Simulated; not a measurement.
# SbRu: what a guessed cell relaxes into

Where does this trial cell of SbRu go when cell and atoms are let free?

Program: an electronic-structure code. Level of theory: DFT PBE, scalar-relativistic, plane waves, PAW. These are calculated values, not measurements.

1 further run of the same task is left out (it didn't finish).

## Step 1: The system as given

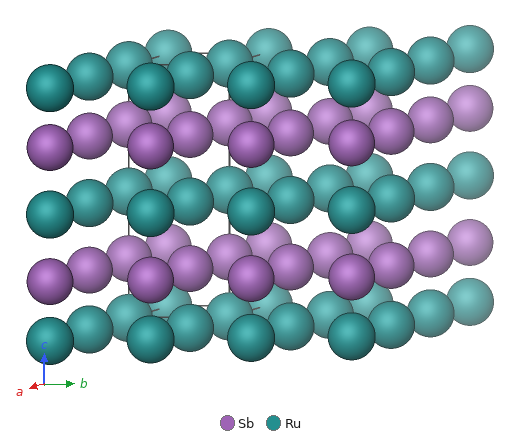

The starting structure, seen slightly off an axis (antimony purple, ruthenium teal). 3×3×1 cells are drawn. Atoms on the faces are drawn again on the opposite ones.

Structure file:

```xyz
4
Lattice="3.3214 0.0000 0.0000 -1.6607 2.8764 0.0000 0.0000 0.0000 8.3510" Properties=species:S:1:pos:R:3 pbc="T T T"
Sb    0.0000    0.0000    6.3900
Sb    0.0000    0.0000    1.9611
Ru    0.0000    0.0000    0.0000
Ru    0.0000    0.0000    4.1755
```

The cell is invented: random cell by space group and Wyckoff sites (P6/mmm, No. 191). Lengths come from tabulated atomic sizes and are only a guess.

## Step 2: A first look at the guess

input.yaml reads:

```yaml
crystal:
  lattice:
    - [3.32141334, 0.0, 0.0]
    - [-1.66070667, 2.87642833, 0.0]
    - [0.0, 0.0, 8.35103942]
  atoms:
    - { symbol: Sb, position: [0.0, 0.0, 0.76516837] }
    - { symbol: Sb, position: [0.0, 0.0, 0.23483163] }
    - { symbol: Ru, position: [0.0, 0.0, 0.0] }
    - { symbol: Ru, position: [0.0, 0.0, 0.5] }
basis:
  ecutwfc: 420
kpoints:
  mp_grid: { grid: [6, 6, 2] }
hamiltonian:
  xc: pbe
scf:
  occupations: { method: gaussian, width: 0.1 }
  lower_state_search: "off"
output:
  forces: true
  stress: true
  eigenvalues: true
```

Run with:

```bash
dft run input.yaml --threads 1 --pin off --max-ram 2560MiB --backend cpu --events-out ev --progress --plain --runs-dir out
```

The log of the run, cut to the lines that bear on the results:

```text
Warning: RAYON_NUM_THREADS=1 ignored (pool sized by the plan → 1); use --threads N
[...]
Pseudopotentials: kind: paw
Pseudopotential: Sb, paw, valence charge 15, recommended cutoff 420 eV (normal), Sb.paw
Pseudopotential: Ru, paw, valence charge 16, recommended cutoff 420 eV (normal), Ru.paw
Functional definition: PBE
[...]
Crystal: 4 atoms, lattice volume = 79.784 Å³
Basis set: ecut = 420 eV, 1575 PW (Γ), exchange–correlation on 48×48×120 points (8 copies of the dense FFT grid, shifted against one another)
Bands: 38, of which v1, the nominal top of the filled ones, is band 31 counted from 1 (30 counted from 0)
Symmetry: 24 space group operations
Space group: P6/mmm (ITA 191), of the structure as read, at distance tolerance 4.3e-5 Å
[...]
SCF converged after 7 iterations
Free energy (F): -24712.567207 eV
[...]
E sigma→0 (E₀):  -24712.555696 eV
Entropy (-TS):   -0.023022 eV (-5.755 meV/atom)
Fermi energy:    15.619772 eV
[...]
--- Forces (eV/Å), atoms counted from 1 ---
  atom   1  Sb     0.00000000     0.00000000   -15.10256818
  atom   2  Sb     0.00000000     0.00000000    15.10256818
  atom   3  Ru     0.00000000    -0.00000000     0.00000000
  atom   4  Ru     0.00000000     0.00000000     0.00000000
[...]
--- Stress (GPa, compression-positive) ---
       -8.468837       0.000000       0.000000
       -0.000000      -8.468837       0.000000
        0.000000       0.000000     224.530628
  P = ⅓ Tr σ = 69.1977 GPa (691.977 kbar)
--- Band table (eV; the first three rows and the last of 14) ---
[...]
```

Wall time 1.3 s (1 thread of INTEL XEON PLATINUM 8581C at 2.30GHz (Emerald Rapids), shared host); peak memory 0.42 GiB.

From the probe: pressure 69.2 GPa, largest force 15.10 eV/Å, gap on this mesh none (metal). A guess like this is first relaxed loosely on the coarse mesh.

(Part 1 of 3 ends here.)
